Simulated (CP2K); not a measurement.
**PBE/DZVP-MOLOPT-SR-GTH (core potential) run of C2H2Cl2Sn (SMILES C#[C][SnH]([Cl])[Cl])**

Aim: the vertical singlet–triplet gap of C2H2Cl2Sn at PBE/DZVP-MOLOPT-SR-GTH (core potential), from 2 runs. 

Program for the calculation: CP2K 2026.2.

1 further run of the same task is left out (set aside as unsound or not needed).

**1. Starting point**

C2H2Cl2Sn has 7 atoms, charge 0, and is taken as a singlet. As SMILES, `C#[C][SnH]([Cl])[Cl]`. Geometry: relaxed at PBE0-D4/def2-TZVP.

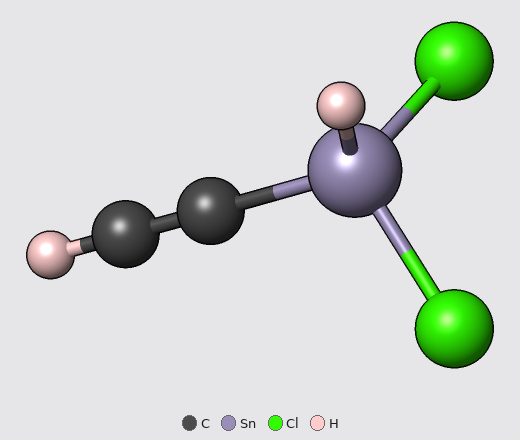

The structure, seen from a chosen angle (carbon dark grey, tin purple, chlorine green, hydrogen pink).

**2. The energy at PBE/DZVP-MOLOPT-SR-GTH (core potential)**

The input, mol.inp:

```
&FORCE_EVAL
    METHOD Quickstep
    &DFT
        BASIS_SET_FILE_NAME BASIS_MOLOPT
        POTENTIAL_FILE_NAME GTH_POTENTIALS
        &QS
            METHOD GPW
            EPS_DEFAULT 1.0E-10
        &END QS
        &MGRID
            CUTOFF 400
            REL_CUTOFF 50
            NGRIDS 4
        &END MGRID
        &POISSON
            PERIODIC NONE
            POISSON_SOLVER MULTIPOLE
        &END POISSON
        &SCF
            SCF_GUESS ATOMIC
            EPS_SCF 1.0E-06
            MAX_SCF 80
            ADDED_MOS 10
            &DIAGONALIZATION
                ALGORITHM STANDARD
            &END DIAGONALIZATION
            &MIXING
                METHOD BROYDEN_MIXING
                ALPHA 0.3
                NBUFFER 4
            &END MIXING
        &END SCF
        &XC
            &XC_FUNCTIONAL PBE
            &END XC_FUNCTIONAL
        &END XC
        &PRINT
            &MOMENTS
                PERIODIC F
                REFERENCE COM
                MAX_MOMENT 1
            &END MOMENTS
            &MO ON
                ENERGIES T
                OCCUPATION_NUMBERS T
                NDIGITS 6
                &EACH
                    QS_SCF 0
                &END EACH
                ADD_LAST NUMERIC
            &END MO
            &HIRSHFELD OFF
            &END HIRSHFELD
        &END PRINT
    &END DFT
    &SUBSYS
        &CELL
            ABC 12 11.4 9.9
            PERIODIC NONE
        &END CELL
        &COORD
            C     -1.668000     1.349700     0.386500
            C     -0.744900     0.592400     0.224500
            Sn     0.833800    -0.704500    -0.025300
            Cl     0.163900    -2.365900    -1.482000
            Cl     2.540200     0.448400    -1.069500
            H     -2.485300     2.020900     0.525300
            H      1.421600    -1.409000     1.394900
        &END COORD
        &TOPOLOGY
            &CENTER_COORDINATES
            &END CENTER_COORDINATES
        &END TOPOLOGY
        &KIND C
            BASIS_SET DZVP-MOLOPT-SR-GTH-q4
            POTENTIAL GTH-PBE-q4
        &END KIND
        &KIND Sn
            BASIS_SET DZVP-MOLOPT-SR-GTH-q4
            POTENTIAL GTH-PBE-q4
        &END KIND
        &KIND Cl
            BASIS_SET DZVP-MOLOPT-SR-GTH-q7
            POTENTIAL GTH-PBE-q7
        &END KIND
        &KIND H
            BASIS_SET DZVP-MOLOPT-SR-GTH-q1
            POTENTIAL GTH-PBE-q1
        &END KIND
    &END SUBSYS
&END FORCE_EVAL

&GLOBAL
    PROJECT mol
    RUN_TYPE ENERGY
    PRINT_LEVEL MEDIUM
&END GLOBAL
```

Started as:

```console
$ OMP_NUM_THREADS=1 cp2k.psmp -i mol.inp > mol.out 2>&1
```

The program printed:

```text
CP2K| version string:                                       CP2K version 2026.2
[...]
 GLOBAL| Method name                                                        CP2K
[...]
 GLOBAL| Run type                                                         ENERGY
[...]
 DFT| Spin restricted Kohn-Sham (RKS) calculation                            RKS
 DFT| Multiplicity                                                             1
[...]
 DFT| Charge                                                                   0
[...]
 FUNCTIONAL| PBE:
 QS| Method:                                                                 GPW
[...]
 QS| Density cutoff [a.u.]:                                                200.0
[...]
 QS| Relative density cutoff [a.u.]:                                        25.0
[...]
                             - Atoms:                                          7
[...]
                             - Spherical basis functions:                     75
[...]
 Number of electrons:                                                         28
[...]
     1 NoMix/Diag. 0.30E+00    1.4     0.88187599       -45.3639337760 -4.54E+01
[...]
    22 Broy./Diag. 0.30E+00    1.7     0.00000070       -45.9440695021 -1.43E-06
  *** SCF run converged in    22 steps ***
[...]
  Overlap energy of the core charge distribution:               0.00001517687692
  Self energy of the core charge distribution:               -104.37885749555817
  Core Hamiltonian energy:                                     26.26657819881512
  Hartree energy:                                              43.11111658770970
  Exchange-correlation energy:                                -10.94292196995674
  Total energy:                                               -45.94406950211314
[...]
                     Mulliken Population Analysis
 #  Atom  Element  Kind  Atomic population                           Net charge
       1     C        1          3.924808                              0.075192
       2     C        1          4.127510                             -0.127510
       3     Sn       2          3.531895                              0.468105
       4     Cl       3          7.272447                             -0.272447
       5     Cl       3          7.272629                             -0.272629
       6     H        4          0.962411                              0.037589
       7     H        4          0.908300                              0.091700
 # Total charge                             28.000000                 -0.000000
[...]
  Dipole moment [Debye]
    X= -0.1256276E+01 Y=  0.7202314E+00 Z=  0.2329238E+01  Total=      2.7426831
 ENERGY| Total FORCE_EVAL ( QS ) energy [hartree]            -45.944069502113145
[...]
```

Run time: 38 s. Hardware: 1 thread of Arm Neoverse V2, shared host; peak memory 1.5 GiB.

**3. The triplet**

The input, molecule.xyz:

```xyz
7

C     -1.668000     1.349700     0.386500
C     -0.744900     0.592400     0.224500
Sn     0.833800    -0.704500    -0.025300
Cl     0.163900    -2.365900    -1.482000
Cl     2.540200     0.448400    -1.069500
H     -2.485300     2.020900     0.525300
H      1.421600    -1.409000     1.394900
```

The input, qs.inp:

```
&FORCE_EVAL
   METHOD Quickstep
   &DFT
      BASIS_SET_FILE_NAME BASIS_MOLOPT
      POTENTIAL_FILE_NAME GTH_POTENTIALS
      MULTIPLICITY 3
      UKS T
      &QS
         METHOD GPW
         EPS_DEFAULT 1.0E-10
      &END QS
      &MGRID
         CUTOFF 400
         REL_CUTOFF 50
         NGRIDS 4
      &END MGRID
      ! cluster boundary conditions
      &POISSON
         PERIODIC NONE
         POISSON_SOLVER MULTIPOLE
      &END POISSON
      ! self-consistent field
      &SCF
         SCF_GUESS ATOMIC
         EPS_SCF 1.0E-06
         MAX_SCF 50
         &OT
            MINIMIZER DIIS
            PRECONDITIONER FULL_SINGLE_INVERSE
         &END OT
         &OUTER_SCF
            EPS_SCF 1.0E-06
            MAX_SCF 10
         &END OUTER_SCF
      &END SCF
      ! functional
      &XC
         &XC_FUNCTIONAL PBE
         &END XC_FUNCTIONAL
      &END XC
      &PRINT
         &MOMENTS
            PERIODIC F
            REFERENCE COM
            MAX_MOMENT 1
         &END MOMENTS
         &MO_CUBES
            NLUMO 3
            NHOMO -1
            WRITE_CUBE F
         &END MO_CUBES
         &HIRSHFELD OFF
         &END HIRSHFELD
      &END PRINT
   &END DFT
   &SUBSYS
      ! box in angstrom
      &CELL
         ABC 12 11.4 9.9
         PERIODIC NONE
      &END CELL
      &TOPOLOGY
         COORD_FILE_NAME molecule.xyz
         COORD_FILE_FORMAT XYZ
         &CENTER_COORDINATES
         &END CENTER_COORDINATES
      &END TOPOLOGY
      &KIND C
         BASIS_SET DZVP-MOLOPT-SR-GTH-q4
         POTENTIAL GTH-PBE-q4
      &END KIND
      &KIND Sn
         BASIS_SET DZVP-MOLOPT-SR-GTH-q4
         POTENTIAL GTH-PBE-q4
      &END KIND
      &KIND Cl
         BASIS_SET DZVP-MOLOPT-SR-GTH-q7
         POTENTIAL GTH-PBE-q7
      &END KIND
      &KIND H
         BASIS_SET DZVP-MOLOPT-SR-GTH-q1
         POTENTIAL GTH-PBE-q1
      &END KIND
   &END SUBSYS
&END FORCE_EVAL
&GLOBAL
   PROJECT qs
   RUN_TYPE ENERGY
   PRINT_LEVEL MEDIUM
&END GLOBAL
```

Started as:

```console
$ OMP_NUM_THREADS=1 cp2k.psmp -i qs.inp > qs.out 2>&1
```

The program printed:

```text
CP2K| version string:                                       CP2K version 2026.2
[...]
 GLOBAL| Method name                                                        CP2K
[...]
 GLOBAL| Run type                                                         ENERGY
[...]
 DFT| Spin unrestricted (spin-polarized) Kohn-Sham calculation               UKS
 DFT| Multiplicity                                                             3
[...]
 DFT| Charge                                                                   0
[...]
 FUNCTIONAL| PBE:
 QS| Method:                                                                 GPW
[...]
 QS| Density cutoff [a.u.]:                                                200.0
[...]
 QS| Relative density cutoff [a.u.]:                                        25.0
[...]
                             - Atoms:                                          7
[...]
                             - Spherical basis functions:                     75
[...]
 Number of electrons:                                                         15
[...]
     1 OT DIIS     0.80E-01    2.4     0.06797652       -44.3650539083 -4.44E+01
[...]
    42 OT DIIS     0.80E-01    2.7     0.00000099       -45.7609443585 -6.68E-09
  *** SCF run converged in    42 steps ***
[...]
  Overlap energy of the core charge distribution:               0.00001517687692
  Self energy of the core charge distribution:               -104.37885749555817
  Core Hamiltonian energy:                                     26.51646914167161
  Hartree energy:                                              43.07159828165607
  Exchange-correlation energy:                                -10.97016946310660
  Total energy:                                               -45.76094435846016
[...]
                     Mulliken Population Analysis
 #  Atom  Element  Kind  Atomic population (alpha,beta) Net charge  Spin moment
       1     C        1         2.391933     1.493242     0.114825     0.898690
       2     C        1         2.417146     1.648518    -0.065664     0.768628
       3     Sn       2         1.936536     1.724345     0.339118     0.212191
       4     Cl       3         3.664273     3.599405    -0.263678     0.064868
       5     Cl       3         3.665288     3.598466    -0.263754     0.066823
       6     H        4         0.476039     0.477448     0.046513    -0.001409
       7     H        4         0.448784     0.458575     0.092640    -0.009791
 # Total charge and spin       15.000000    13.000000    -0.000000     2.000000
[...]
  Dipole moment [Debye]
    X= -0.2163846E+01 Y=  0.1490703E+01 Z=  0.2293297E+01  Total=      3.4876408
[...]
 HOMO - LUMO gap [eV] :    0.634073
 ENERGY| Total FORCE_EVAL ( QS ) energy [hartree]            -45.760944358460165
[...]
```

Run time: 11 min. Hardware: 1 thread of Arm Neoverse V2, shared host; peak memory 1.3 GiB.

**4. What came out**

At PBE/DZVP-MOLOPT-SR-GTH (core potential):

| quantity | value |
| --- | --- |
| singlet: total energy | -45.94407 Eh |
| singlet: dipole moment | 2.74 D |
| singlet: HOMO energy | -7.47 eV |
| singlet: LUMO energy | -2.19 eV |
| singlet: HOMO–LUMO gap | 5.28 eV |
| triplet: total energy | -45.76094 Eh |
| triplet: dipole moment | 3.49 D |
| triplet: HOMO energy (highest over α and β) | -2.89 eV |
| triplet: ⟨S²⟩ | 2.006 |
| vertical energy of the triplet above the singlet | 4.983 eV |

In words: At this shape the triplet lies 4.98 eV (115 kcal/mol) above the singlet.
